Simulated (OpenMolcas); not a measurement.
# Excited-state calculation of CCl$_{5}$CuN (charge −4) (part 1 of 4)

CCl$_{5}$CuN, charge −4, multiplicity 2, computed with MC-PDFT (tBLYP)/ANO-R1, sfX2C (OpenMolcas 26.06).

The geometry comes from this level: GFN2-xTB.

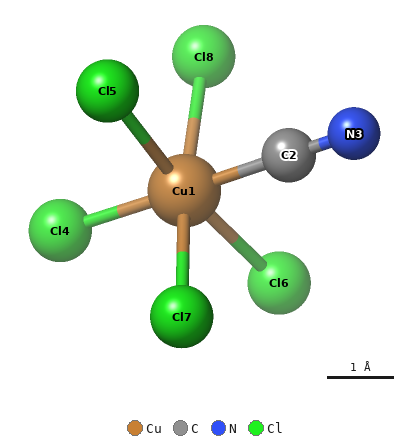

Fig. 1: The input geometry (ball-and-stick view, seen at a tilt; atoms are numbered from 1 in the order of the input). Sticks mark near contacts. Bond lengths as drawn: Cl–Cu 2.22 to 2.62 Å, C–Cu 1.86 Å and C–N 1.16 Å.

The input
```
* CCl5CuN MC-PDFT
&GATEWAY
Coord
8
angstrom
Cu       0.008630       0.025410      -0.405040
C        0.003000       0.003050       1.451260
N       -0.002970      -0.006700       2.606930
Cl      -0.010350      -0.015180      -2.627560
Cl       2.578320      -0.020100      -0.263250
Cl      -2.581050       0.027010      -0.239540
Cl       0.025780       2.574210      -0.283500
Cl      -0.021360      -2.587710      -0.239300
Basis=ANO-R1
Group=NoSym
RICD
&SEWARD
&RASSCF
FileOrb=$CurrDir/step2.RasOrb
Spin=2
Nactel=9 0 0
Inactive=61
Ras2=5
CIRoot=5 5 1
OrbListing=Nothing
&MCPDFT
KSDFT=T:BLYP
```

Hardware: 1 thread of Intel Xeon (Granite Rapids), 32 GiB of memory available, shared host.

Launched with:
```bash
export MOLCAS_MEM=1860
pymolcas step6.inp > step6.log
```

Output
```
--- Start Module: gateway ---

                                              &GATEWAY

                       available to each process: 1.9 GB of memory, 1 thread

++    Symmetry information:
      ---------------------

                    Character Table for C1

                             E
                    a        1  x, y, xy, Rz, z, xz, Ry, yz, Rx, I
--

++    Basis set information:
      ----------------------

      Basis set label: CU.ANO-R...5S3P2D1F.

      Electronic valence basis set:
      ------------------
      Associated Effective Charge  29.000000 au
      Associated Actual Charge     29.000000 au
      Nuclear Model: Finite nucleus - Gaussian distribution
        Gaussian exponent, Xi/bohr**(-2):  2.76660E+08

      Shell  nPrim  nBasis  Cartesian Spherical Contaminant
         s      21       5        X
         p      13       3        X
         d       9       2                 X
         f       5       1                 X

      Basis set label: C.ANO-R...3S2P1D.

      Electronic valence basis set:
      ------------------
      Associated Effective Charge   6.000000 au
      Associated Actual Charge      6.000000 au
      Nuclear Model: Finite nucleus - Gaussian distribution
        Gaussian exponent, Xi/bohr**(-2):  6.80775E+08

      Shell  nPrim  nBasis  Cartesian Spherical Contaminant
         s      12       3        X
         p       7       2        X
         d       3       1                 X

      Basis set label: N.ANO-R...3S2P1D.

      Electronic valence basis set:
      ------------------
      Associated Effective Charge   7.000000 au
      Associated Actual Charge      7.000000 au
      Nuclear Model: Finite nucleus - Gaussian distribution
        Gaussian exponent, Xi/bohr**(-2):  6.28656E+08

      Shell  nPrim  nBasis  Cartesian Spherical Contaminant
         s      13       3        X
         p       8       2        X
         d       4       1                 X

      Basis set label: CL.ANO-R...4S3P1D.

      Electronic valence basis set:
      ------------------
      Associated Effective Charge  17.000000 au
      Associated Actual Charge     17.000000 au
      Nuclear Model: Finite nucleus - Gaussian distribution
        Gaussian exponent, Xi/bohr**(-2):  3.84638E+08

      Shell  nPrim  nBasis  Cartesian Spherical Contaminant
         s      17       4        X
         p      11       3        X
         d       7       1                 X
--

++    Molecular structure info:
      -------------------------

                    ************************************************
                    **** Cartesian Coordinates / bohr, angstrom ****
                    ************************************************

     Center  Label                x              y              z                     x              y              z
        1      CU1              0.016308       0.048018      -0.765415              0.008630       0.025410      -0.405040
        2      C2               0.005669       0.005764       2.742484              0.003000       0.003050       1.451260
        3      N3              -0.005612      -0.012661       4.926384             -0.002970      -0.006700       2.606930
        4      CL4             -0.019559      -0.028686      -4.965369             -0.010350      -0.015180      -2.627560
        5      CL5              4.872319      -0.037983      -0.497470              2.578320      -0.020100      -0.263250
        6      CL6             -4.877478       0.051042      -0.452665             -2.581050       0.027010      -0.239540
        7      CL7              0.048717       4.864552      -0.535737              0.025780       2.574210      -0.283500
        8      CL8             -0.040365      -4.890063      -0.452211             -0.021360      -2.587710      -0.239300

                    ***************************************
                    *    InterNuclear Distances / bohr    *
                    ***************************************

               1 CU1           2 C2            3 N3            4 CL4           5 CL5           6 CL6
    1 CU1      0.000000
    2 C2       3.508169        0.000000
    3 N3       5.692164        2.184007        0.000000
    4 CL4      4.200808        7.707971        9.891775        0.000000
    5 CL5      4.864157        5.846665        7.294727        6.625154        0.000000
    6 CL6      4.903770        5.835765        7.257637        6.631005        9.750306        0.000000
    7 CL7      4.822116        5.861434        7.322904        6.600763        6.877750        6.887973
    8 CL8      4.948328        5.846137        7.260823        6.633401        6.905011        6.914635

               7 CL7           8 CL8
    7 CL7      0.000000
    8 CL8      9.755379        0.000000

                    *******************************************
                    *    InterNuclear Distances / angstrom    *
                    *******************************************

               1 CU1           2 C2            3 N3            4 CL4           5 CL5           6 CL6
    1 CU1      0.000000
    2 C2       1.856443        0.000000
    3 N3       3.012163        1.155727        0.000000
    4 CL4      2.222972        4.078883        5.234502        0.000000
    5 CL5      2.574001        3.093922        3.860203        3.505881        0.000000
    6 CL6      2.594963        3.088154        3.840576        3.508977        5.159640        0.000000
    7 CL7      2.551754        3.101737        3.875114        3.492973        3.639549        3.644959
    8 CL8      2.618543        3.093642        3.842262        3.510245        3.653975        3.659067

               7 CL7           8 CL8
    7 CL7      0.000000
    8 CL8      5.162324        0.000000
--

            Nuclear Potential Energy           1187.43785464 au

--- Stop Module: gateway /rc=_RC_ALL_IS_WELL_ ---
--- Module gateway spent 2 seconds ---

--- Start Module: seward ---

                                              &SEWARD

                       available to each process: 1.9 GB of memory, 1 thread

               SEWARD will generate:
                  Multipole Moment integrals up to order  2
                  Kinetic Energy integrals
                  Nuclear Attraction integrals (finite nuclei - Gaussian type)
                  One-Electron Hamiltonian integrals
                  Velocity integrals
                  Relativistic X2C integrals
                  Orbital angular momentum around (  0.0017   0.0056  -0.7115 )
                  Velocity quadrupole around (  0.0017   0.0056  -0.7115 )
                  Atomic mean-field integrals
                  RI decomposed two-electron repulsion integrals stored Cholesky style
                   - acCD auxiliary basis
                   - CD Threshold:   1.00E-04

                   Integrals are discarded if absolute value <: 1.00E-14
                   Integral cutoff threshold is set to       <: 1.00E-16

            Nuclear Potential Energy           1187.43785464 au

      Basis set specifications :
      Symmetry species         a
      Basis functions          149

--- Stop Module: seward /rc=_RC_ALL_IS_WELL_ ---
--- Module seward spent 11 seconds ---

--- Start Module: rasscf ---

                                              &RASSCF

                       available to each process: 1.9 GB of memory, 1 thread

      Header of the ONEINT file:
      --------------------------

      OrdInt status: non-squared

      Cartesian coordinates in angstrom:
      -----------------------------------------------------
      No.  Label        X            Y            Z
      -----------------------------------------------------
       1   CU1        0.00863000   0.02541000  -0.40504000
       2   C2         0.00300000   0.00305000   1.45126000
       3   N3        -0.00297000  -0.00670000   2.60693000
       4   CL4       -0.01035000  -0.01518000  -2.62756000
       5   CL5        2.57832000  -0.02010000  -0.26325000
       6   CL6       -2.58105000   0.02701000  -0.23954000
       7   CL7        0.02578000   2.57421000  -0.28350000
       8   CL8       -0.02136000  -2.58771000  -0.23930000
      -----------------------------------------------------
      Nuclear repulsion energy = 1187.43785464

++    Wave function specifications:
      -----------------------------

      Number of closed shell electrons         122
      Number of electrons in active shells       9
      Max number of holes in RAS1 space          0
      Max nr of electrons in RAS3 space          0
      Number of inactive orbitals               61
      Number of active orbitals                  5
      Number of secondary orbitals              83
      Spin quantum number                      0.5
      State symmetry                             1
--

++    Orbital specifications:
      -----------------------

      Symmetry species                           1
                                                 a
      Frozen orbitals                            0
      Inactive orbitals                         61
      Active orbitals                            5
      RAS1 orbitals                              0
      RAS2 orbitals                              5
      RAS3 orbitals                              0
      Secondary orbitals                        83
      Deleted orbitals                           0
      Number of basis functions                149
--

++    CI expansion specifications:
      ----------------------------

      Number of CSFs                             5
      Number of determinants                     5
      Number of root(s) required                 5
      Root chosen for geometry opt.              5
      CI roots used                              1     2     3     4     5
      weights                                0.200 0.200 0.200 0.200 0.200
      highest root included in the CI            5
      max. size of the explicit Hamiltonian      5
--

++    Optimization specifications:
      ----------------------------

      RASSCF algorithm: LK RI/DF
      Maximum number of macro iterations       200
      Maximum number of SX iterations          100
      Threshold for RASSCF energy            1.000E-08
      Threshold for max MO rotation          1.000E-01
      Threshold for max BLB element          1.000E-04
      Level shift parameter                  5.000E-01
      Make Quasi-Newton update
--

      The MO-coefficients are taken from the file:
      step2.RasOrb
      Title: RASSCF average (pseudo-natural) orbitals

      Total molecular charge   -4.00

      ************************************************************************************************************************
      *                                            Wave function control section                                             *
      ************************************************************************************************************************

                                         RASSCF iterations: Energy and convergence statistics
                                         ----------------------------------------------------

          iter iter root      energy       change     param      element    value   shift minimum  type update hh:mm:ss
 Nr of preliminary CI iterations:   1
      Total energies have been shifted. Add                -4000.00 au
        1   1    3    0   -49.81335199    0.00E+00  -2.88E-06   44  80 1  5.03E-06   0.74   0.00    SX    NO    0:00:02
        2   1    3    0   -49.81335199   -2.80E-10  -9.47E-07   44  80 1  2.85E-06   0.74   0.00    SX    NO    0:00:01
        3   1    3    0   -49.81335199   -3.27E-11  -7.21E-07   45  71 1 -1.79E-06   0.74   0.00    SX    NO    0:00:00
        4   1    3    0   -49.81335199   -1.23E-11  -5.51E-07   50  68 1  1.35E-06   0.74   0.00    SX    NO    0:00:01
      Convergence after  4 iterations
        5   1    3    0   -49.81335199   -1.64E-11  -5.51E-07   50  68 1  1.04E-06   0.74   0.00    SX    NO    0:00:00

      ************************************************************************************************************************
                                                      Wave function printout:
                       occupation of active orbitals, and spin coupling of open shells (u,d: Spin up or down)
      ************************************************************************************************************************

      Note: transformation to natural orbitals
      has been made, which may change the order of the CSFs.

      printout of CI-coefficients larger than  0.05 for root  1
      energy=   -4049.842615
      conf/sym  11111     Coeff  Weight
             1  2222u   0.98809 0.97631
             3  22u22  -0.10280 0.01057
             4  2u222   0.10718 0.01149

      printout of CI-coefficients larger than  0.05 for root  2
      energy=   -4049.813355
      conf/sym  11111     Coeff  Weight
             1  2222u   0.10531 0.01109
             2  222u2  -0.14764 0.02180
             3  22u22   0.96756 0.93617
             5  u2222  -0.17535 0.03075

      printout of CI-coefficients larger than  0.05 for root  3
      energy=   -4049.804272
      conf/sym  11111     Coeff  Weight
             1  2222u   0.08985 0.00807
             3  22u22   0.12315 0.01517
             4  2u222  -0.71147 0.50619
             5  u2222   0.68588 0.47043

      printout of CI-coefficients larger than  0.05 for root  4
      energy=   -4049.804260
      conf/sym  11111     Coeff  Weight
             1  2222u  -0.06259 0.00392
             3  22u22   0.12224 0.01494
             4  2u222   0.69435 0.48212
             5  u2222   0.70624 0.49877

      printout of CI-coefficients larger than  0.05 for root  5
      energy=   -4049.802258
      conf/sym  11111     Coeff  Weight
             2  222u2  -0.98802 0.97619
             3  22u22  -0.15219 0.02316

      Natural orbitals and occupation numbers for root  1
      sym 1:   2.000000   2.000000   2.000000   2.000000   1.000000

      Natural orbitals and occupation numbers for root  2
      sym 1:   2.000000   2.000000   1.000000   2.000000   2.000000

      Natural orbitals and occupation numbers for root  3
      sym 1:   2.000000   1.000000   2.000000   2.000000   2.000000

      Natural orbitals and occupation numbers for root  4
      sym 1:   1.000000   2.000000   2.000000   2.000000   2.000000

      Natural orbitals and occupation numbers for root  5
      sym 1:   2.000000   2.000000   2.000000   1.000000   2.000000

      ************************************************************************************************************************
      *                                                    Final results                                                     *
      ************************************************************************************************************************

++    Final optimization conditions:
      ------------------------------

      Average CI energy                           -4049.81335199
      RASSCF energy for state  5                  -4049.80225783
      Super-CI energy                                -0.00000000
      RASSCF energy change                           -0.00000000
      Max change in MO coefficients               7.596E-07
      Max non-diagonal density matrix element    -5.509E-07
      Maximum BLB matrix element                  1.036E-06
      (orbital pair  50,  68 in symmetry   1)
      Norm of electronic gradient            1.640E-01
--

      Final state energy(ies):
      ------------------------

::    RASSCF root number  1 Total energy:  -4049.84261541
::    RASSCF root number  2 Total energy:  -4049.81335462
::    RASSCF root number  3 Total energy:  -4049.80427209
::    RASSCF root number  4 Total energy:  -4049.80425998
::    RASSCF root number  5 Total energy:  -4049.80225783
      Von Neumann Entropy (Root   1) =  0.50000

      Mulliken population analysis for root number:  1
      -----------------------------------------------

++    Molecular charges:
      ------------------

      Mulliken charges per centre
      ---------------------------

                CU1     C2      N3      CL4     CL5     CL6     CL7     CL8
      Total   27.7179  6.2891  7.5933 17.7892 17.9016 17.9036 17.8992 17.9061

      N-E      1.2821 -0.2891 -0.5933 -0.7892 -0.9016 -0.9036 -0.8992 -0.9061

      Total electronic charge=  131.000000

      Total            charge=   -4.000000
--

      Expectation values of various properties for root number:  1
      -----------------------------------------------------------

++    Molecular properties:
      ---------------------

      Charge (e):
                      =   -4.0000
      Dipole Moment (debye):
      Origin of the operator (angstrom)=    0.0009    0.0030   -0.3765
                   X=  1.2811E-01               Y=  3.8628E-01               Z= -3.4637E+00           Total=  3.4875E+00
      Center of Charge (angstrom)
                     X=   -0.00661231               Y=   -0.01992051               Z=    0.15674681
      Quadrupole Moment (debye*angstrom):
      Origin of the operator (angstrom)=    0.0009    0.0030   -0.3765
                  XX= -1.6397E+02              XY= -2.2384E-04              XZ=  2.2667E-01              YY= -1.6403E+02
                  YZ=  4.6862E-01              ZZ= -1.5186E+02
      In traceless form (debye*angstrom)
                  XX= -6.0257E+00              XY= -3.3575E-04              XZ=  3.4001E-01              YY= -6.1166E+00
                  YZ=  7.0293E-01              ZZ=  1.2142E+01
--

      Mulliken spin population analysis for root number:  1
      ---------------------------------------------------

++    Molecular charges:
      ------------------

      Mulliken spin population per centre
      ---------------------------
```

Timing: the OpenMolcas run behind this (8 atoms in its input) took 35 s on one thread of Intel Xeon 6975P-C (Granite Rapids). The machine was shared, so the time is rough.
